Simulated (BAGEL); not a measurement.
**singlet [SiNH4O2]+, step by step**

We compute a single-point energy (singlet [SiNH4O2]+, HF/cc-pVDZ), then a single-point energy (doublet SiNH4O2, NEVPT2(3,2)/cc-pVDZ), then the energy (doublet SiNH4O2, CASPT2(3,2)/cc-pVDZ) of H4NO2Si. 

The calculation is run with BAGEL 1.2.2.

5 further runs of the same task are left out: 5 set aside as unsound or not needed.

## (1) The system as given

The species is [SiNH4O2]+ (8 atoms), meant as a singlet with charge +1. As SMILES of the parent species, `N[Si](O)O`. The O3–H7 distance was set to 1.821 Å, away from the relaxed value. That shape belongs to the parent species and isn't relaxed for this state. At this shape a bond of the SMILES string is far longer than usual.

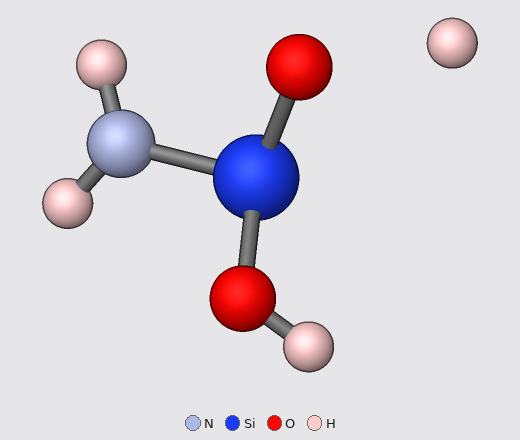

The structure, seen from a chosen angle (nitrogen light blue, silicon blue, oxygen red, hydrogen pink).

## (2) The energy at HF/cc-pVDZ (density fitting with svp-jkfit) (run 1)

The input, calc.json:

```json
{ "bagel" : [

{
  "title" : "molecule",
  "basis" : "cc-pvdz.json",
  "df_basis" : "svp-jkfit",
  "angstrom" : "true",
  "geometry" : [
    { "atom" : "N", "xyz" : [      -1.046361,       1.770722,       0.564443 ] },
    { "atom" : "Si", "xyz" : [      -0.452361,       0.260122,       0.059143 ] },
    { "atom" : "O", "xyz" : [       1.093239,       0.215422,       0.637743 ] },
    { "atom" : "O", "xyz" : [      -1.504861,      -0.830978,       0.713043 ] },
    { "atom" : "H", "xyz" : [      -0.477161,       2.597722,       0.500243 ] },
    { "atom" : "H", "xyz" : [      -2.031961,       1.971122,       0.545643 ] },
    { "atom" : "H", "xyz" : [       2.250900,      -0.848000,      -0.280900 ] },
    { "atom" : "H", "xyz" : [      -1.577761,      -1.667278,       0.250943 ] }
  ]
},

{
  "title" : "hf",
  "charge" : 1
},

{
  "title" : "print",
  "file" : "orbitals.molden",
  "orbitals" : "true"
}

]}
```

The basis set cc-pVDZ is read from a file made from the Basis Set Exchange's data (not shown).

On the command line:

```
$ BAGEL_NUM_THREADS=1 BAGEL calc.json > calc.out
```

Standard output:

```text
* using 1 threads per process

  ===============================================================
  ===============================================================

  *** Geometry ***

  { "atom" : "N", "xyz" : [     -1.977336,      3.346180,      1.066643 ] },
  { "atom" : "Si", "xyz" : [     -0.854838,      0.491559,      0.111764 ] },
  { "atom" : "O", "xyz" : [      2.065922,      0.407089,      1.205160 ] },
  { "atom" : "O", "xyz" : [     -2.843775,     -1.570321,      1.347456 ] },
  { "atom" : "H", "xyz" : [     -0.901704,      4.908983,      0.945322 ] },
  { "atom" : "H", "xyz" : [     -3.839850,      3.724881,      1.031116 ] },
  { "atom" : "H", "xyz" : [      4.253585,     -1.602488,     -0.530824 ] },
  { "atom" : "H", "xyz" : [     -2.981536,     -3.150699,      0.474214 ] },

  Number of auxiliary basis functions:      431

  Since a DF basis is specified, we compute 2- and 3-index integrals:
    o Being stored without compression. Storage requirement is 0.022 GB

  Number of basis functions:       80
  Number of electrons      :       41

    * METHOD: MOLECULE                             0.19

  *** RHF ***

  === Nuclear Repulsion ===
   173.5078576851

      * DIIS with orbital gradients will be used.

  === RHF iteration (cc-pvdz.json) ===
      0       -494.60636849          0.02447979           0.05
      1       -494.71474625          0.02480534           0.05
      2       -495.05097608          0.00347637           0.05
      3       -495.05753053          0.00140381           0.05
      4       -495.05954411          0.00046341           0.05
      5       -495.05983005          0.00017028           0.05
      6       -495.05988661          0.00008716           0.05
      7       -495.05990122          0.00004496           0.05
      8       -495.05990417          0.00002146           0.05
      9       -495.05990490          0.00001022           0.05
     10       -495.05990505          0.00000711           0.05
     11       -495.05990513          0.00000404           0.06
     12       -495.05990516          0.00000182           0.05
     13       -495.05990516          0.00000098           0.05
     14       -495.05990516          0.00000062           0.05
     15       -495.05990516          0.00000031           0.05
     16       -495.05990517          0.00000016           0.05
     17       -495.05990517          0.00000011           0.05
     18       -495.05990517          0.00000006           0.04
     19       -495.05990517          0.00000003           0.04
     20       -495.05990517          0.00000002           0.04
     21       -495.05990517          0.00000001           0.04
     22       -495.05990517          0.00000000           0.04
    * SCF iteration converged.

    * Permanent dipole moment:
           (   -0.743283,     0.715578,     2.238935) a.u.

    * METHOD: HF                                   1.19

    * METHOD: PRINT                                0.01

  ===============================================================
```

It took 1.8 s on 1 thread of Intel Xeon 6975P-C (Granite Rapids), shared host; peak memory 0.14 GiB.

## (3) Doublet neutral SiNH4O2: the energy at NEVPT2(3,2)/cc-pVDZ (density fitting with svp-jkfit) (run 2)

The input, job.json:

```json
{ "bagel" : [

{
  "title" : "molecule",
  "basis" : "cc-pvdz.json",
  "df_basis" : "svp-jkfit",
  "angstrom" : "true",
  "geometry" : [
    { "atom" : "N", "xyz" : [   -1.046361,    1.770722,    0.564443 ] },
    { "atom" : "Si", "xyz" : [   -0.452361,    0.260122,    0.059143 ] },
    { "atom" : "O", "xyz" : [    1.093239,    0.215422,    0.637743 ] },
    { "atom" : "O", "xyz" : [   -1.504861,   -0.830978,    0.713043 ] },
    { "atom" : "H", "xyz" : [   -0.477161,    2.597722,    0.500243 ] },
    { "atom" : "H", "xyz" : [   -2.031961,    1.971122,    0.545643 ] },
    { "atom" : "H", "xyz" : [    2.250900,   -0.848000,   -0.280900 ] },
    { "atom" : "H", "xyz" : [   -1.577761,   -1.667278,    0.250943 ] }
  ]
},
{ "title" : "hf", "charge" : 1 },
{ "title" : "casscf", "nstate" : 1, "nact" : 2, "nclosed" : 19, "nspin" : 1, "active" : [19, 21], "maxiter" : 200, "natocc" : "true" },
{
  "title" : "nevpt2",
  "nstate" : 1,
  "nact" : 2,
  "nclosed" : 19,
  "nspin" : 1,
  "active" : [19, 21],
  "maxiter" : 200,
  "natocc" : "true",
  "ncore" : 8
},
{ "title" : "print", "file" : "orbitals.molden", "orbitals" : "true" }

]}
```

The basis set cc-pVDZ is read from a file made from the Basis Set Exchange's data (not shown).

On the command line:

```
$ BAGEL_NUM_THREADS=1 BAGEL job.json > job.out
```

Standard output:

```text
* using 1 threads per process

  ===============================================================
  ===============================================================

  *** Geometry ***

  { "atom" : "N", "xyz" : [     -1.977336,      3.346180,      1.066643 ] },
  { "atom" : "Si", "xyz" : [     -0.854838,      0.491559,      0.111764 ] },
  { "atom" : "O", "xyz" : [      2.065922,      0.407089,      1.205160 ] },
[... 4 lines of this table left out ...]
  { "atom" : "H", "xyz" : [     -2.981536,     -3.150699,      0.474214 ] },

  Number of auxiliary basis functions:      431

  Since a DF basis is specified, we compute 2- and 3-index integrals:
    o Being stored without compression. Storage requirement is 0.022 GB

  Number of basis functions:       80
  Number of electrons      :       41

    * METHOD: MOLECULE                             0.19

  *** RHF ***

  === Nuclear Repulsion ===
   173.5078576851

      * DIIS with orbital gradients will be used.

  === RHF iteration (cc-pvdz.json) ===
      0       -494.60636849          0.02447979           0.04
      1       -494.71474625          0.02480534           0.04
      2       -495.05097608          0.00347637           0.04
[... 19 lines of this table left out ...]
     22       -495.05990517          0.00000000           0.04
    * SCF iteration converged.

    * Permanent dipole moment:
           (   -0.743283,     0.715578,     2.238935) a.u.

    * METHOD: HF                                   0.97

  ---------------------------
      CASSCF calculation
  ---------------------------

    ==== Active orbitals : =====
         Orbital 19
         Orbital 21
    ============================

    * nstate   :      1
    * nclosed  :     19
    * nact     :      2
    * nvirt    :     59
  === CASSCF iteration (cc-pvdz.json) ===

    * Using the second-order algorithm

      0  0      -495.29286058     1.46e-02      0.01

      1  0      -495.32399309     8.05e-03      0.27
[... 25 lines of this table left out ...]
     14  0      -495.34149982     1.29e-02      1.13

  ERROR: EXCEPTION RAISED:  max size reached in AugHess
```

Run time: 17 s. Hardware: 1 thread of Intel Xeon 6975P-C (Granite Rapids), shared host; peak memory 0.14 GiB.

The iterations ended before the threshold was met.

## (4) Doublet neutral SiNH4O2: a single-point energy at CASPT2(3,2)/cc-pVDZ (density fitting with svp-jkfit) (run 3)

The input, caspt2.json:

```json
{ "bagel" : [

{
  "title" : "molecule",
  "basis" : "cc-pvdz.json",
  "df_basis" : "svp-jkfit",
  "angstrom" : "true",
  "geometry" : [
    { "atom" : "N", "xyz" : [      -1.046361,       1.770722,       0.564443 ] },
    { "atom" : "Si", "xyz" : [      -0.452361,       0.260122,       0.059143 ] },
    { "atom" : "O", "xyz" : [       1.093239,       0.215422,       0.637743 ] },
    { "atom" : "O", "xyz" : [      -1.504861,      -0.830978,       0.713043 ] },
    { "atom" : "H", "xyz" : [      -0.477161,       2.597722,       0.500243 ] },
    { "atom" : "H", "xyz" : [      -2.031961,       1.971122,       0.545643 ] },
    { "atom" : "H", "xyz" : [       2.250900,      -0.848000,      -0.280900 ] },
    { "atom" : "H", "xyz" : [      -1.577761,      -1.667278,       0.250943 ] }
  ]
},

{ "title" : "hf", "charge" : 1 },

{ "title" : "casscf", "nstate" : 1, "nact" : 2, "nclosed" : 19, "nspin" : 1, "active" : [19, 21], "maxiter" : 200, "natocc" : "true" },

{ "title" : "print", "file" : "orbitals.molden", "orbitals" : "true" },

{ "title" : "smith", "method" : "caspt2", "ms" : "true", "xms" : "true", "sssr" : "true", "shift" : 0.2, "shift_imag" : "true", "ncore" : 8 }

]}
```

The basis set cc-pVDZ is read from a file made from the Basis Set Exchange's data (not shown).

On the command line:

```
$ BAGEL_NUM_THREADS=1 BAGEL caspt2.json > caspt2.out
```

Standard output:

```text
* using 1 threads per process

  ===============================================================
  ===============================================================

  *** Geometry ***

  { "atom" : "N", "xyz" : [     -1.977336,      3.346180,      1.066643 ] },
  { "atom" : "Si", "xyz" : [     -0.854838,      0.491559,      0.111764 ] },
  { "atom" : "O", "xyz" : [      2.065922,      0.407089,      1.205160 ] },
[... 4 lines of this table left out ...]
  { "atom" : "H", "xyz" : [     -2.981536,     -3.150699,      0.474214 ] },

  Number of auxiliary basis functions:      431

  Since a DF basis is specified, we compute 2- and 3-index integrals:
    o Being stored without compression. Storage requirement is 0.022 GB

  Number of basis functions:       80
  Number of electrons      :       41

    * METHOD: MOLECULE                             0.25

  *** RHF ***

  === Nuclear Repulsion ===
   173.5078576851

      * DIIS with orbital gradients will be used.

  === RHF iteration (cc-pvdz.json) ===
      0       -494.60636849          0.02447979           0.06
      1       -494.71474625          0.02480534           0.05
      2       -495.05097608          0.00347637           0.05
[... 19 lines of this table left out ...]
     22       -495.05990517          0.00000000           0.04
    * SCF iteration converged.

    * Permanent dipole moment:
           (   -0.743283,     0.715578,     2.238935) a.u.

    * METHOD: HF                                   1.14

  ---------------------------
      CASSCF calculation
  ---------------------------

    ==== Active orbitals : =====
         Orbital 19
         Orbital 21
    ============================

    * nstate   :      1
    * nclosed  :     19
    * nact     :      2
    * nvirt    :     59
  === CASSCF iteration (cc-pvdz.json) ===

    * Using the second-order algorithm

      0  0      -495.29286058     1.46e-02      0.01

      1  0      -495.32399309     8.05e-03      0.29
[... 25 lines of this table left out ...]
     14  0      -495.34149982     1.29e-02      0.81

  ERROR: EXCEPTION RAISED:  max size reached in AugHess
```

Wall time 16 s (1 thread of Intel Xeon 6975P-C (Granite Rapids), shared host); peak memory 0.14 GiB.

No converged result was reached.

## (5) Summary of results

| quantity | value |
| --- | --- |
| run 1, HF/cc-pVDZ: total energy | -495.05991 Eh |
| run 1, HF/cc-pVDZ: HOMO energy | -16.97 eV |
| run 1, HF/cc-pVDZ: LUMO energy | -6.16 eV |
| run 1, HF/cc-pVDZ: HOMO–LUMO gap | 10.81 eV |
| doublet neutral SiNH4O2, run 2 | no result (not converged) |
| doublet neutral SiNH4O2, run 3 | no result (not converged) |

What this shows: 2 of the 3 runs did not end normally.
